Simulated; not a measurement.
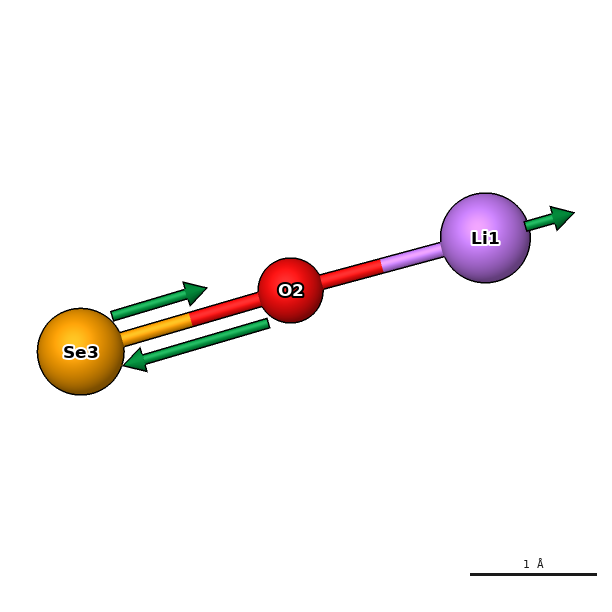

Arrows show the forces on the atoms, 2 Å of arrow for 1 eV/Å; forces under a tenth of the largest aren't drawn. State: neutral, doublet. Level of theory: r2SCAN-D4/def2-TZVPP.

On which atom is the force largest, and how large is it?

Answer. On O2: 0.61 eV/Å.

Along which bond is the force strongest?

Answer. O2–Se3, now 1.748 Å: the forces pull its atoms together, so a first step downhill shortens it.

List the force components in the frame of the picture (x right, y up, z towards the viewer), in eV/Å.

| atom | Fx | Fy | Fz |
| --- | --- | --- | --- |
| Li1 | 0.20 | 0.06 | 0.00 |
| O2 | −0.59 | −0.17 | −0.01 |
| Se3 | 0.39 | 0.12 | 0.01 |

Cost: the r2SCAN-D4/def2-TZVPP run behind this (3 atoms in its input) took 23 s on 2 threads (processor not recorded). The program was a development build.
